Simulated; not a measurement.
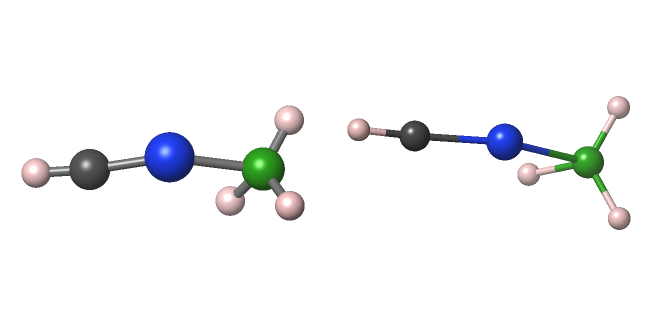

Simulated data, not a measurement (program: the program).

Both panels show the same species. Colours: carbon dark grey, boron green, silicon blue, hydrogen pink.

Charge 0, doublet.

Question: Which formula does it have?

Answer: CH4BSi, 7 atoms: 1 carbon, 4 hydrogen, 1 boron and 1 silicon.

Question: How many sets of symmetry-equivalent atoms are there?

Answer: 6: 1 C, 1 B, 1 Si, 1 H, 1 H, 2 H.

Question: Give the symmetry (Schoenflies symbol).

Answer: Cs.

Question: How many bonds of each kind are drawn?

Answer: 3 B–H, 1 B–Si, 1 C–H, 1 C–Si. Sticks follow a distance rule.

Run time: the run behind this (7 atoms in its input) took 39 s on 2 threads of Arm Neoverse V2. The host was shared, so the time is rough. The program was a development build.
